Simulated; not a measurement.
# Band structure of BP

Three layers of BP; a = 3.202 Å in the plane. The plot shows bands calculated with the PBE functional (a plane-wave cutoff of 420 eV and 9 × 9 × 1 k-points). Dots are the computed points. Zero is the top of the valence band.

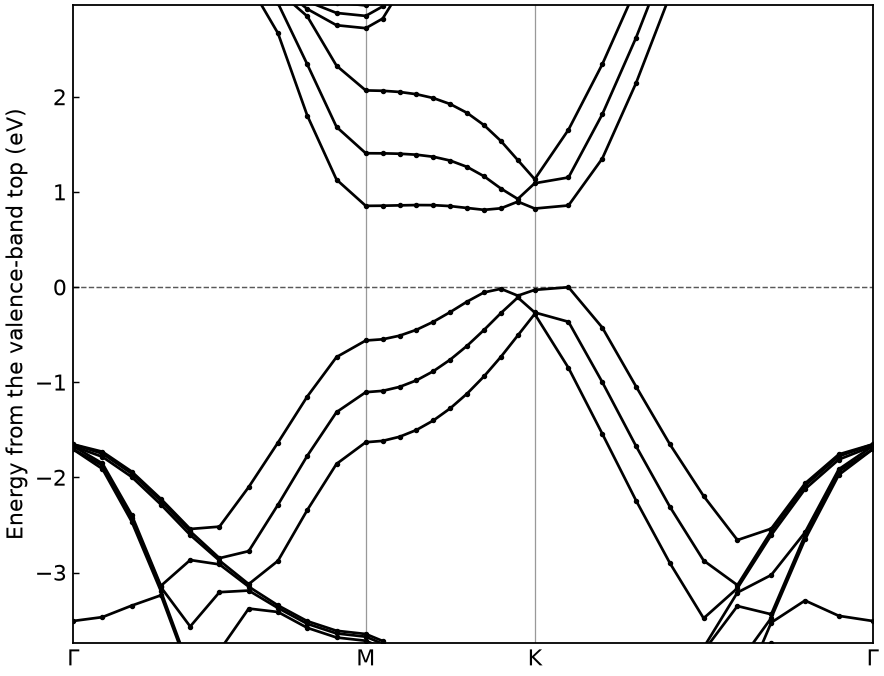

Along this path the valence-band top lies between K and Γ (about 10 % of the way from K) and the conduction-band bottom between K and M (about 30 % of the way from K). That makes an indirect gap of 0.81 eV. Vertical transitions start at 0.85 eV, between K and M (about 20 % of the way from K). Another minimum, at K, lies only 14 meV higher. Gaps from PBE tend to fall short of measured ones, often by a third or more.

| point | highest filled (eV) | lowest empty (eV) | difference (eV) |
| --- | --- | --- | --- |
| Γ | −1.65 | 3.68 | 5.33 |
| M | −0.56 | 0.86 | 1.42 |
| K | −0.03 | 0.83 | 0.86 |

Some of these levels lie outside the frame of the plot.

Run time: 3.5 s on 8 threads of Arm Neoverse V1, shared host (SCF and bands, PBE, BP, 6 atoms, k-mesh 9×9×1, cutoff 420 eV).
